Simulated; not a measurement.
# Calculations on CH$_{7}$NOSSi

Part 1: Relaxation

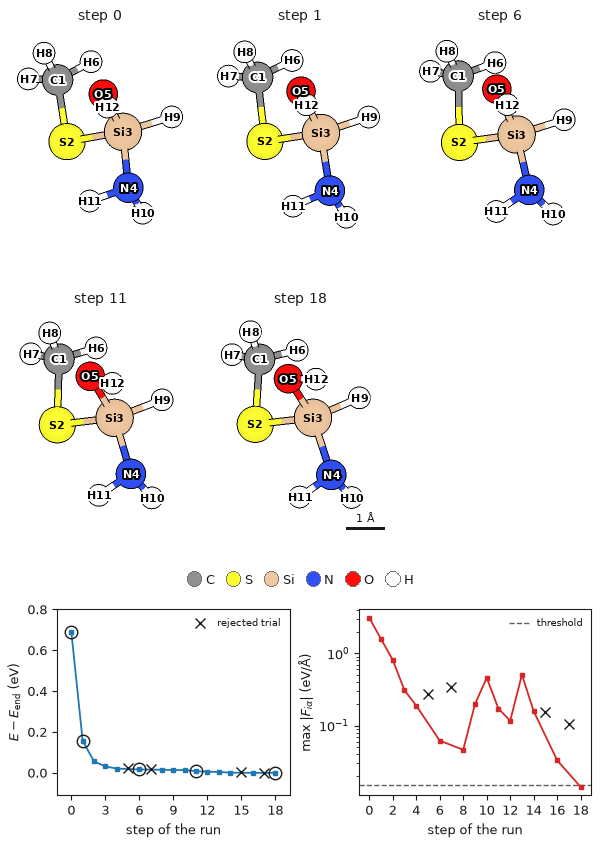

Frames of a relaxation of CH7NOSSi, marked on the history of the run. A ball-and-stick model, seen from a free direction.

The run was meant to prepare an end point of a later path (torsion) calculation, from a guessed geometry; whether the relaxed structure still is that end point isn't judged here.

All numbers below come from an electronic-structure code, RKS r2SCAN/STO-3G. Set-up: no spin polarisation; force threshold 0.015 eV/Å; at most 40 steps.

Question: What happens along the run?

Answer: H11 moves most after the best rigid fit: 0.47 Å. By element the largest moves are H 0.47 Å, O 0.40 Å, S 0.31 Å, Si 0.28 Å, N 0.14 Å, C 0.11 Å. Among the contacts that change: C1–S2 1.745 → 1.827 Å, Si3–O5 1.644 → 1.714 Å, S2–Si3 2.084 → 2.141 Å, Si3–N4 1.726 → 1.774 Å. Bond angles that change, for instance: Si3–O5–H12 115.7° → 102.4°, Si3–N4–H11 102.7° → 110.9°, S2–Si3–N4 107.6° → 115.8°. Among other motions, groups turn about Si3–O5 by about 40°. After 14 accepted moves (18 points after the start) the energy has fallen by 0.691 eV. The largest force component goes from 3.1 to 0.014 eV/Å. The line search rejected the trial steps at points 5, 7, 15, 17 of the run, counted from 0. Cost: 64 s on 1 thread of Intel(R) Xeon(R) Platinum 8488C (Sapphire Rapids) (shared host), peak memory 0.21 GiB. From step 0 to 1: H11 moves most (0.20 Å), energy −0.533 eV. From step 1 to 6: H10 moves most (0.24 Å), energy −0.141 eV. From step 6 to 11: O5 moves most (0.22 Å), energy −0.008 eV. From step 11 to 18: H12 moves most (0.14 Å), energy −0.009 eV.

```csv
step,"E − E(0), eV","largest force component, eV/Å",note
0,0.0000,3.1392,
1,-0.5327,1.5938,
2,-0.6349,0.8156,
3,-0.6590,0.3095,
4,-0.6697,0.1893,
5,-0.6690,0.2715,rejected
6,-0.6740,0.0619,
7,-0.6709,0.3435,rejected
8,-0.6754,0.0461,
9,-0.6768,0.1973,
10,-0.6771,0.4614,
11,-0.6822,0.1721,
12,-0.6853,0.1165,
13,-0.6861,0.5089,
14,-0.6897,0.1583,
15,-0.6883,0.1557,rejected
16,-0.6905,0.0329,
17,-0.6904,0.1061,rejected
18,-0.6908,0.0141,
```

Limits of the set-up: STO-3G is a minimal basis, so the numbers are rough.

Part 2: Relaxation

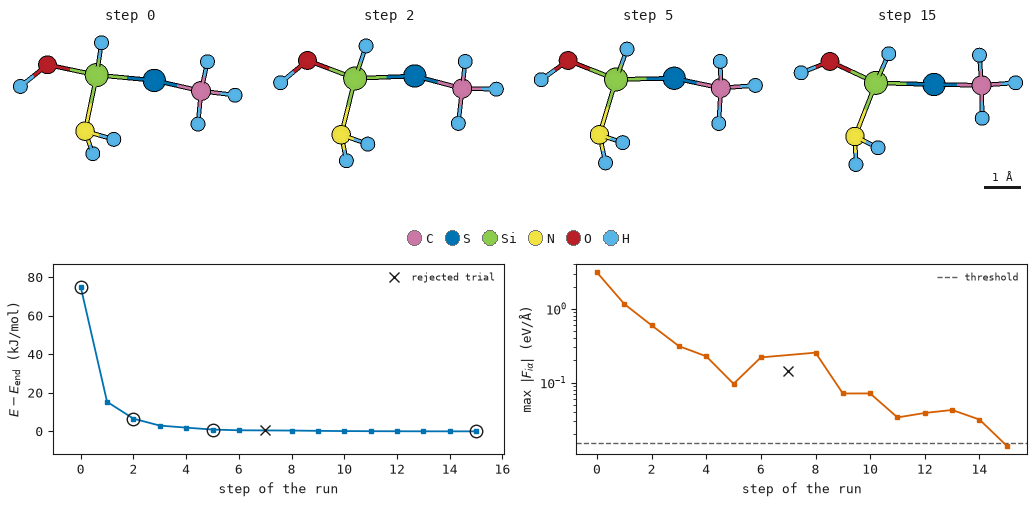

Frames of a relaxation of CH7NOSSi, marked on the history of the run. Style: ball-and-stick. Shown at a tilt.

The run was meant to prepare an end point of a later path (torsion) calculation, from a guessed geometry; whether the relaxed structure still is that end point isn't judged here.

Theory: RKS r2SCAN/STO-3G. Set-up: no spin polarisation; force threshold 0.015 eV/Å; at most 40 steps.

What happens along the run?

Answer. An H atom moves most after the best rigid fit: 0.53 Å. Largest moves by element: H 0.53 Å, O 0.26 Å, N 0.25 Å, Si 0.24 Å, S 0.21 Å, C 0.19 Å. Some distances before and after: C–S 1.745 → 1.826 Å, O–Si 1.644 → 1.711 Å, S–Si 2.084 → 2.139 Å, N–Si 1.726 → 1.777 Å. Among the angles between lasting bonds that change: Si–O–H 115.7° → 101.9°, S–Si–N 107.6° → 119.9°, Si–N–H 102.7° → 111.2°. Among other motions, groups turn about O–Si by about 20°. The energy falls by 75.0 kJ/mol in 14 accepted moves (15 points after the start). The largest force component goes from 3.1 to 0.014 eV/Å. The line search rejected the trial step at point 7 of the run, counted from 0. From step 0 to 2: an H atom moves most (0.31 Å), energy −68.4 kJ/mol. From step 2 to 5: an H atom moves most (0.16 Å), energy −5.68 kJ/mol. From step 5 to 15: an H atom moves most (0.24 Å), energy −0.93 kJ/mol.

```csv
step,"E − E(0), kJ/mol","largest force component, eV/Å",note
0,0.00,3.1173,
1,-59.66,1.1642,
2,-68.39,0.5979,
3,-72.01,0.3125,
4,-73.06,0.2275,
5,-74.07,0.0965,
6,-74.43,0.2199,
7,-74.37,0.1417,rejected
8,-74.58,0.2548,
9,-74.73,0.0713,
10,-74.85,0.0714,
11,-74.91,0.0338,
12,-74.94,0.0388,
13,-74.97,0.0426,
14,-74.99,0.0316,
15,-74.99,0.0139,
```

Limits of the set-up: STO-3G is a minimal basis, so the numbers are rough.

Part 3: Path

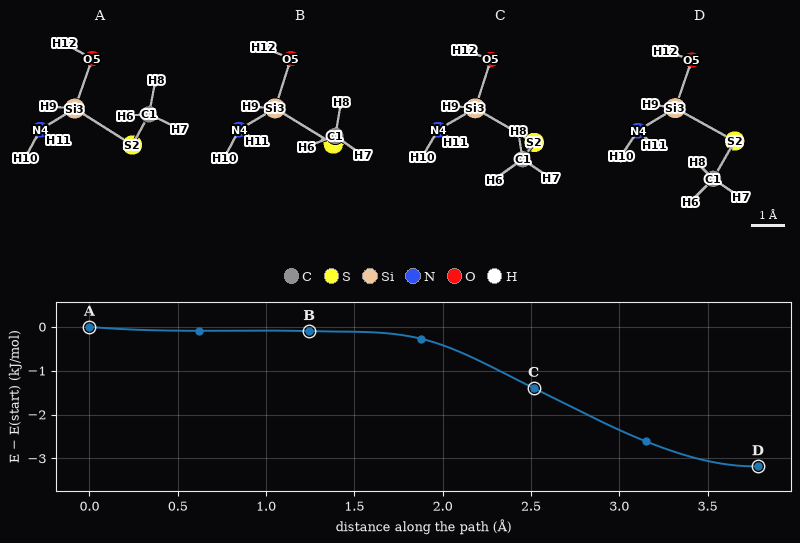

A search for the minimum-energy path of CH7NOSSi by the nudged elastic band. Images are numbered from 0 (start) to 6 (end). Frames A to D are images 0, 2, 4, 6. Style: ball-and-stick. Shown from a free direction.

All numbers below come from RKS r2SCAN/STO-3G. Settings: 5 movable images; climbing image; force threshold 0.05 eV/Å; iteration limit 60; starting path through a guess of the saddle point.

### What happens along the path, and what is the barrier?

The motion is a rotation about the S2–Si3 bond by about 90°. No bond forms or breaks between the ends. No barrier shows: the energy is highest at the start, and the end lies 3.18 kJ/mol below the start. The band converged in 8 iterations. The largest component of the band force went from 3.7 to 0.035 eV/Å.

Limits of the set-up: STO-3G is a minimal basis, so the numbers are rough.
